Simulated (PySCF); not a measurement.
C4H15NOSi3

Input file:

```
{"job": {"kind": "nmr", "xc": "PBE0", "basis": "pcSseg-1"}, "charge": 0, "multiplicity": 1}
C      3.084195     1.633501     0.231212
C      2.114975     0.740832     0.348193
Si     1.658806    -0.521183    -0.972534
N      0.130444    -1.278879    -0.576683
Si    -0.044073    -2.934181    -0.094897
Si    -1.287019    -0.287994    -0.568524
C     -2.238823    -0.359935     1.072405
O     -0.632607     1.175094    -0.846274
C     -1.308242     2.389952    -0.916223
H      3.697722     1.684003    -0.654071
H      3.317284     2.353470     1.002662
H      1.525009     0.739072     1.257347
H      2.644921    -1.609678    -0.983195
H      1.566400     0.079805    -2.305401
H     -0.047038    -3.046393     1.369668
H     -1.325654    -3.412288    -0.615668
H      1.069405    -3.690258    -0.659601
H     -2.182643    -0.661064    -1.676261
H     -1.622460    -0.033889     1.906759
H     -2.565480    -1.372476     1.283374
H     -3.122507     0.272399     1.049595
H     -1.890859     2.570111    -0.009700
H     -0.567351     3.182169    -1.028009
H     -1.986142     2.407573    -1.773154
```

Launched as:

```sh
OMP_NUM_THREADS=1 python probes_run.py task.json out
```

Geometry: GFN2-xTB.

All numbers below come from PBE0/pcSseg-1, SCF density, gas phase, non-relativistic (PySCF).

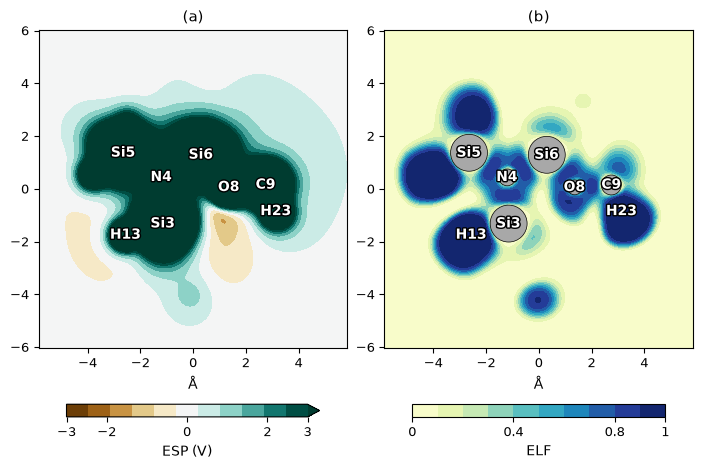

Figure 1. (a) molecular electrostatic potential; (b) ELF on the plane of atoms N4, Si3 and H13. Grey discs cover the atomic cores in the ELF map.

Read the bonding off the picture.

Answer. The plane passes through Si, N, O, C and H nuclei. C–O (1.39 Å): the ELF peaks at about 0.90 between the atoms, as expected for a shared but strongly polarised pair. Si–O (1.63 Å): the ELF peaks at about 0.85 between the atoms, as expected for a polar covalent bond. Si–N (1.73 Å): the ELF peaks at about 0.90 between the atoms, as expected for a polar covalent bond. C–H (1.09 Å): the ELF climbs to about 1 towards the hydrogen, as it does in any bond to H (a covalent bond by its length). Si–H (1.47 Å): the ELF climbs to about 1 towards the hydrogen. In this plane, outside the dense part of the molecule, the potential is most negative (−1.4 V) near O8.

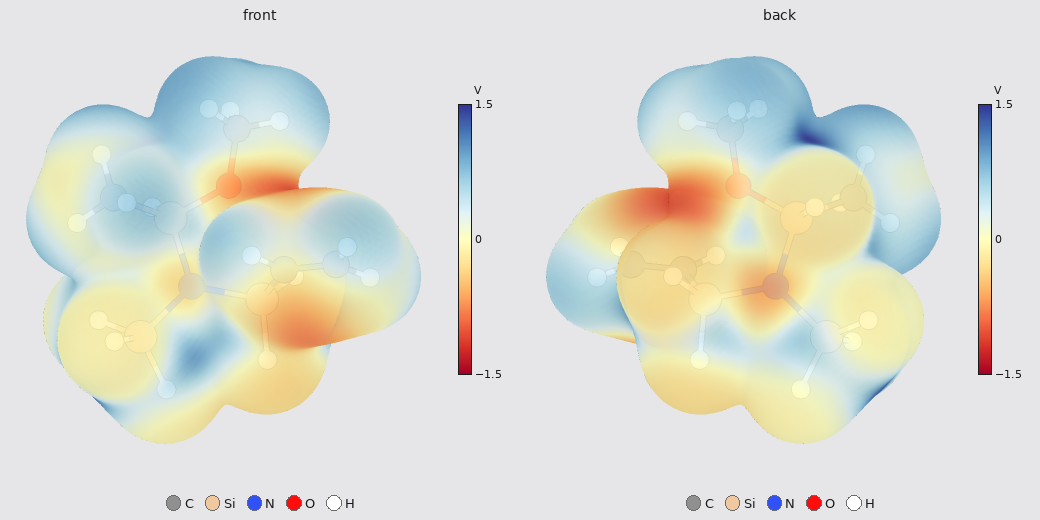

Figure 2. The molecular electrostatic potential painted on the density surface at 0.002 e/bohr³, seen from the front and from behind; red is negative and blue positive.

Where is the surface potential most negative and most positive?

Answer. The most negative region (about −1.0 V, or −23 kcal/mol for a unit charge) lies over C2 and O8, the most positive (about +1.3 V, or +30 kcal/mol for a unit charge) over Si5 and Si6.

Timing: the PBE0/pcSseg-1 NMR shielding run behind this (24 atoms in its input) needed 77 s of wall time on one thread of Arm Neoverse V1, with a peak memory of 1.2 GiB. The host was shared with other jobs.
